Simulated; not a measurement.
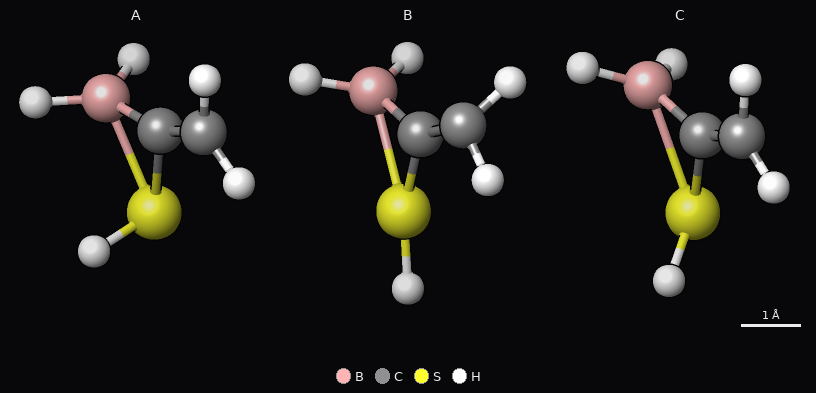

3 geometries from one relaxation of C$_{2}$H$_{5}$BS, in shuffled order. The picture is a ball-and-stick view, seen from a free direction.



Method: RKS PBE-D4/def2-SVP. Set-up: force threshold 0.03 eV/Å; at most 250 steps.

Put them in the order of the run, from the start to the converged end.

Answer. B, C, A. They are steps 0, 5, 14, at +73.8 kcal/mol, +8.27 kcal/mol relative to the last. The largest move after the best rigid fit is that of an H atom, 1.10 Å. By element the largest moves are H 1.10 Å, S 0.54 Å, C 0.31 Å, B 0.16 Å. Some distances before and after: C–S 1.631 → 1.874 Å, C–C 1.464 → 1.334 Å, B–H 1.198 → 1.218 Å, C–H 1.090 → 1.101 Å. Among the angles between lasting bonds that change: B–S–H 159.8° → 97.1°, C–S–H 154.5° → 96.6°, B–C–C 144.3° → 158.9°. After 12 accepted moves (14 points after the start) the energy has fallen by 73.8 kcal/mol. The largest force component goes from 7.6 to 0.023 eV/Å. The line search rejected the trial steps at points 11, 13 of the run, counted from 0.

Timing: a run of the calculation behind this (9 atoms in its input) took 36 s on 2 threads of Intel Xeon Platinum 8259CL. The command was `dft run in.yaml --threads 2 --pin off --events-out ev --progress --plain --max-ram 4352MiB`. The host was shared, so the time is rough. The program was a development build.
